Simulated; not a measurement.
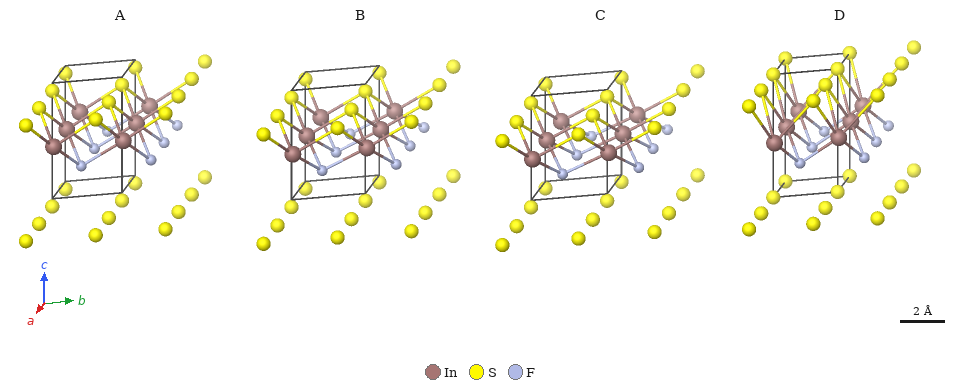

4 geometries from one relaxation of crystalline InSF (a generated structure, set up in P3m1) (coarse preliminary run), in shuffled order. The picture is a ball-and-stick view of the cell of the calculation, repeated 3 × 2 × 1 with one cell outlined, seen slightly off an axis.

Level of theory: DFT PBE+D3(BJ), scalar-relativistic, plane waves, PAW. Settings: plane-wave cutoff 420 eV; k-point mesh 6 × 6 × 4; occupations gaussian; smearing width 0.1 eV; no spin polarisation; cell and atoms relaxed; force threshold 0.04 eV/Å; at most 70 steps.

Put them in the order of the run, from the start to the converged end.

D, A, B, C. They are steps 0, 2, 4, 10, at +2.084 eV per cell of the calculation, +0.460 eV per cell of the calculation, +0.178 eV per cell of the calculation relative to the last. The largest move relative to the cell is that of the S atom, 0.33 Å along −c. Largest moves by element: S 0.33 Å, In 0.17 Å, F 0.16 Å. The drawn cell changes as follows: a = b 3.140 → 3.720 Å (+18.5 %), c 5.822 → 4.928 Å (−15.4 %); the volume changes by +18.8 %. Some distances before and after: In–S 2.757 → 2.492 Å, F–In 2.227 → 2.414 Å. Among the angles between lasting bonds that change: In–S–In 69.4° → 96.6°, S–In–S 69.4° → 96.6°, S–In–F 99.8° → 81.3°. The space group stays P3m1 (No. 156). The energy falls by 2.084 eV per cell of the calculation in 8 accepted moves (10 points after the start). Largest force component: 2.4 eV/Å at the start, 0.0065 eV/Å at the end. Pressure: 8.32 GPa at the start and −0.01 GPa at the end. The SCF was repeated twice at an unchanged geometry on a basis and grid sized afresh for the cell, which shifted the energy by 0.130 eV per cell of the calculation at most.

Time and hardware: the PBE+D3(BJ) cell relaxation behind this (3 atoms in its input) took 62 s of wall time on one thread of Intel Xeon at 2.5 GHz (Skylake/Cascade Lake), with a peak memory of 0.37 GiB. Command: `dft run input.yaml --threads 1 --pin off --max-ram 2560MiB --backend cpu --events-out ev --progress --plain --runs-dir out`. The host was shared with other jobs. The program was a development build.
